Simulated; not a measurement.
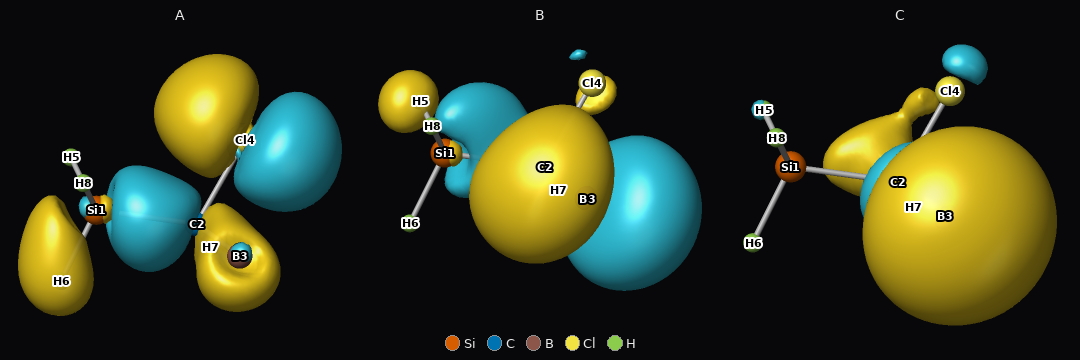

Figure 1: CH4BClSi. Three frontier orbitals at ±0.08 Å⁻³ᐟ² (yellow and cyan are the two phases), in no order.

Geometry: PBE0-D4/def2-TZVP.

Level of theory: RKS PBE0-D4/def2-TZVPP.

```xyz
8

Si   -0.1849    0.9554    0.2808
C     0.0677   -0.7778   -0.4375
B    -0.8911   -1.9017    0.0401
Cl    1.4456   -1.6203    0.3856
H     1.0647    1.7315    0.0985
H    -1.3044    1.5843   -0.4638
H     0.2494   -0.7647   -1.5159
H    -0.5128    0.8365    1.7199
```

> Which picture is the HOMO−1, the HOMO and the LUMO?

A is the HOMO−1 (−8.96 eV). By Hirshfeld shares it lies mainly on Cl4 (about 60 %), C2 (about 15 %) and Si1 (about 10 %). C is the HOMO (−6.43 eV). It lies mainly on B3 (about 80 %) and C2 (about 10 %). B is the LUMO (−1.78 eV). It lies mainly on B3 (about 70 %), C2 (about 10 %) and Si1 (about 10 %).

> What is the HOMO–LUMO gap?

4.65 eV between the orbital energies.

Time and hardware: a run of the PBE0-D4/def2-TZVPP calculation behind this (8 atoms in its input) took 3.7 s (wall time) on 2 threads of Intel Xeon Platinum 8259CL. The host was shared, so the time is rough. The program was a development build.
